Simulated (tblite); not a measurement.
Geometry relaxation of BCl3 (charge +1)

BCl3, charge +1, multiplicity 2, SMILES ClB(Cl)[Cl+], computed with GFN2-xTB geometry optimisation, gas phase (tblite 0.8.0).

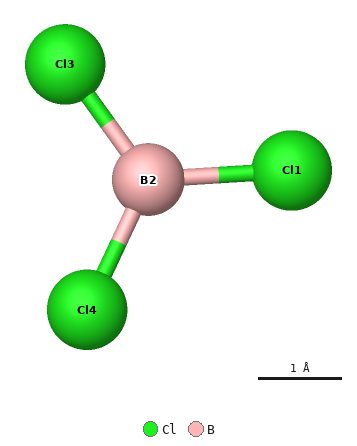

The starting structure (ball-and-stick view, seen on its broad side; atoms are numbered from 1 in the order of the input). Bond lengths as drawn: B–Cl 1.72 to 1.75 Å.

Input file
```
{"job": {"kind": "relax", "xc": "GFN2-xTB", "basis": "xTB"}, "charge": 1, "multiplicity": 2}
Cl    -0.847900    -1.515300    -0.016200
B     -0.005600     0.010800    -0.034500
Cl    -0.850500     1.503500     0.009100
Cl     1.745800     0.019100    -0.049800
```

The first line tells a small driver script what to run in tblite; the rest is the geometry in Å.

Run on 1 CPU thread, shared host.

Command:
```bash
OMP_NUM_THREADS=1 python <driver script> task.json out
```

The program's output
```
step      E/eV     max force
  0    -392.01329    0.241
  1    -392.01541    0.176
  2    -392.01787    0.046
  3    -392.01792    0.042
  4    -392.01809    0.023
  5    -392.01814    0.024
  6    -392.01817    0.015
  7    -392.01818    0.012
  8    -392.01819    0.009
```

Trajectory as extended XYZ (Å, eV, eV/Å), 9 frames, from step=0 to step=8
```
4
Properties=species:S:1:pos:R:3:forces:R:3 step=0 energy=-392.01329
Cl   -0.8479   -1.5153   -0.0162    0.1280   0.2030  -0.0250
B    -0.0056    0.0108   -0.0345    0.1280  -0.1840   0.0680
Cl   -0.8505    1.5035    0.0091   -0.0200   0.0090  -0.0230
Cl    1.7458    0.0191   -0.0498   -0.2370  -0.0280  -0.0200
4
Properties=species:S:1:pos:R:3:forces:R:3 step=1 energy=-392.01541
Cl   -0.8460   -1.5124   -0.0165    0.0910   0.1480  -0.0230
B    -0.0038    0.0082   -0.0335    0.0980  -0.1330   0.0620
Cl   -0.8508    1.5036    0.0087   -0.0170   0.0060  -0.0210
Cl    1.7424    0.0187   -0.0501   -0.1720  -0.0210  -0.0190
4
Properties=species:S:1:pos:R:3:forces:R:3 step=2 energy=-392.01787
Cl   -0.8410   -1.5044   -0.0178   -0.0180  -0.0120  -0.0140
B     0.0016    0.0009   -0.0301    0.0090   0.0120   0.0430
Cl   -0.8517    1.5040    0.0076   -0.0130   0.0010  -0.0140
Cl    1.7331    0.0175   -0.0511    0.0220  -0.0010  -0.0150
4
Properties=species:S:1:pos:R:3:forces:R:3 step=3 energy=-392.01792
Cl   -0.8414   -1.5047   -0.0179   -0.0120  -0.0030  -0.0130
B     0.0016    0.0012   -0.0296    0.0110   0.0060   0.0400
Cl   -0.8519    1.5040    0.0074   -0.0120  -0.0010  -0.0130
Cl    1.7336    0.0175   -0.0513    0.0130  -0.0020  -0.0130
4
Properties=species:S:1:pos:R:3:forces:R:3 step=4 energy=-392.01809
Cl   -0.8426   -1.5052   -0.0191    0.0040   0.0220  -0.0060
B     0.0025    0.0020   -0.0260    0.0080  -0.0050   0.0190
Cl   -0.8530    1.5039    0.0062   -0.0050  -0.0130  -0.0060
Cl    1.7350    0.0174   -0.0525   -0.0080  -0.0030  -0.0060
4
Properties=species:S:1:pos:R:3:forces:R:3 step=5 energy=-392.01814
Cl   -0.8430   -1.5048   -0.0200    0.0050   0.0230  -0.0010
B     0.0034    0.0019   -0.0235    0.0020  -0.0020   0.0040
Cl   -0.8537    1.5037    0.0054   -0.0020  -0.0180  -0.0020
Cl    1.7352    0.0172   -0.0533   -0.0050  -0.0030  -0.0010
4
Properties=species:S:1:pos:R:3:forces:R:3 step=6 energy=-392.01817
Cl   -0.8431   -1.5040   -0.0204    0.0000   0.0150   0.0010
B     0.0040    0.0018   -0.0221   -0.0010   0.0030  -0.0040
Cl   -0.8541    1.5033    0.0050   -0.0020  -0.0150   0.0010
Cl    1.7351    0.0170   -0.0538    0.0030  -0.0020   0.0010
4
Properties=species:S:1:pos:R:3:forces:R:3 step=7 energy=-392.01818
Cl   -0.8431   -1.5035   -0.0206   -0.0030   0.0080   0.0020
B     0.0042    0.0018   -0.0217    0.0010   0.0050  -0.0060
Cl   -0.8543    1.5028    0.0048   -0.0040  -0.0110   0.0020
Cl    1.7350    0.0169   -0.0539    0.0070  -0.0020   0.0020
4
Properties=species:S:1:pos:R:3:forces:R:3 step=8 energy=-392.01819
Cl   -0.8432   -1.5028   -0.0206   -0.0060   0.0010   0.0020
B     0.0044    0.0019   -0.0216    0.0050   0.0040  -0.0070
Cl   -0.8546    1.5022    0.0048   -0.0070  -0.0030   0.0020
Cl    1.7352    0.0168   -0.0540    0.0090  -0.0020   0.0020
```

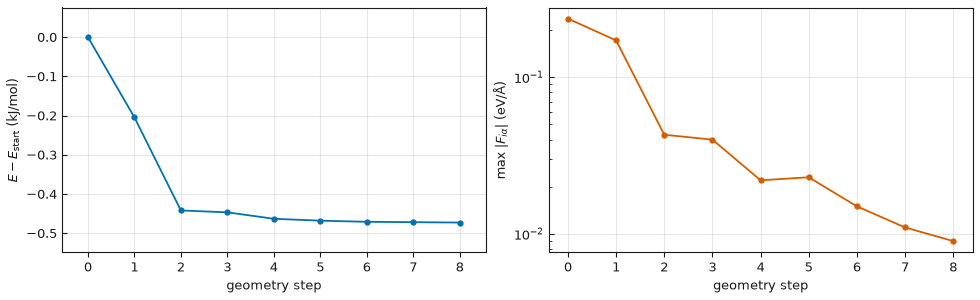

Progress of the relaxation, step by step (steps are counted from 0).

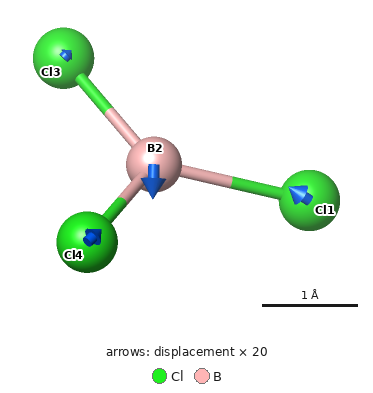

The starting structure with the displacements as blue arrows, magnified 20 times (ball-and-stick view, seen at a tilt). The two geometries are laid on each other by the best rigid fit. The atom that moves furthest after the best rigid fit is B2 (0.019 Å). By element the largest moves are B 0.019 Å, Cl 0.014 Å. Distances before and after: B2–Cl4 1.751 → 1.731 Å, Cl1–B2 1.743 → 1.727 Å, B2–Cl3 1.716 → 1.729 Å. The energy falls by 0.47 kJ/mol in 8 geometry steps. Largest force component: 0.24 eV/Å at the start, 0.009 eV/Å at the end. (Atoms are counted from 1 in the order of the input.)

Key numbers

```json
{"quantity": "outcome", "value": "converged"}
{"quantity": "total energy", "value": "−392.0182 eV"}
{"quantity": "peak memory", "value": "0.34 GiB"}
```

Cost: the GFN2-xTB geometry optimisation behind this (4 atoms in its input) took 0.03 s on one thread of Arm Neoverse V2. The machine was shared with other jobs, which can slow a run.
